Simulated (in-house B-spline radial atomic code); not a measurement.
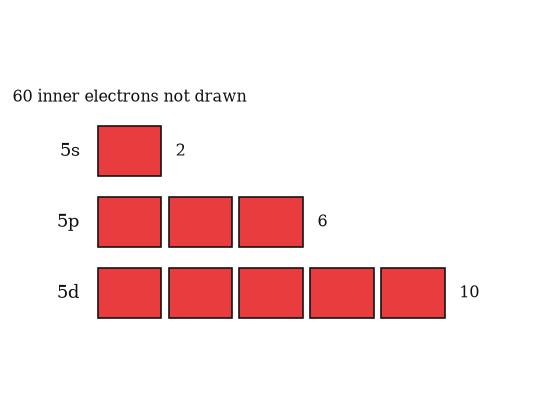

Figure 1. The outer shells of the closed core: a box for each of the 2l + 1 orbitals, shaded by the share of the shell that is filled, with the electron count at the right.

## Run report: Cm¹⁶⁺, many-body perturbation calculation

- system: Cm¹⁶⁺, core [Xe] 4f14 5d10.
- method: configuration interaction of two valence electrons with many-body perturbation theory for the core (screened one- and two-electron correlation potentials), Breit and QED, no-pair Dirac, B-spline basis (in-house B-spline radial atomic code)

**Summary**

- outcome: converged
- hardware: 1 CPU thread, shared host
- wall time: 4.4 min

**The input**
```
basis_form = 3
Z = 96
core_configuration = [Xe] 4f14 5d10
rms_radius = 5.815319278795736
mass_number = 247
speed_of_light = 137.035999084
box_radius = 5.0
lmax = 6
intervals = 58
virtual_cutoff = 18432.0
```

Launched within a batch (the task file carries these settings):
```bash
python <driver script> task.json out
```

The program writes its results to a structured record and prints no log; tables and figures of this report are taken from that record.

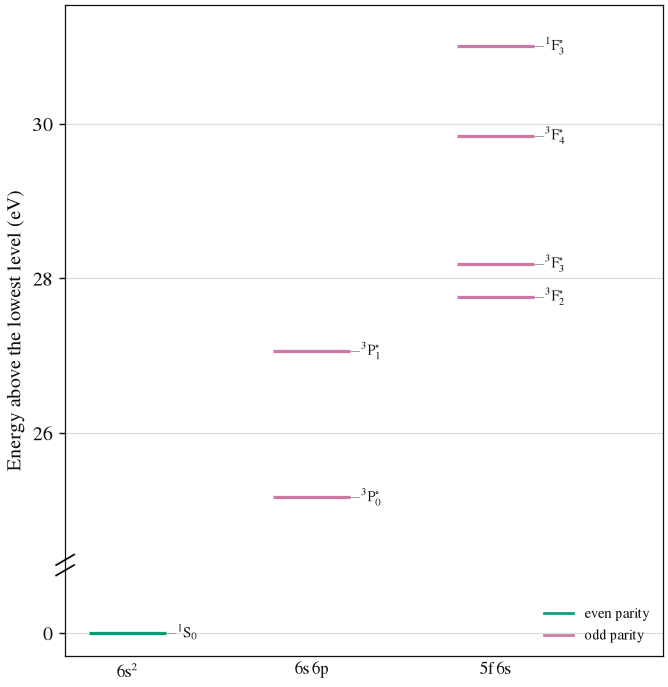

Figure 2. Levels of Cm¹⁶⁺ (curium, Z = 96), two electrons outside the core [Xe] 4f¹⁴ 5d¹⁰. CI+MBPT: configuration interaction in the frozen-core Dirac–Hartree–Fock potential with screened core-valence correlation, Breit and QED terms; computed with a B-spline radial code. The lowest level is 6s² ¹S₀. The first excited level, 6s 6p ³P°₀, lies at 25.2 eV. It is also the lowest level of opposite parity. The ionisation energy is 314.3 eV, against 311.9 eV from CI without core-valence correlation and a tabulated theoretical value of 311.0 eV.

```
     Level  E (eV)
   6s² ¹S₀       0
6s 6p ³P°₀   25.16
6s 6p ³P°₁   27.06
5f 6s ³F°₂   27.76
5f 6s ³F°₃   28.19
5f 6s ³F°₄   29.84
5f 6s ¹F°₃   31.00
```
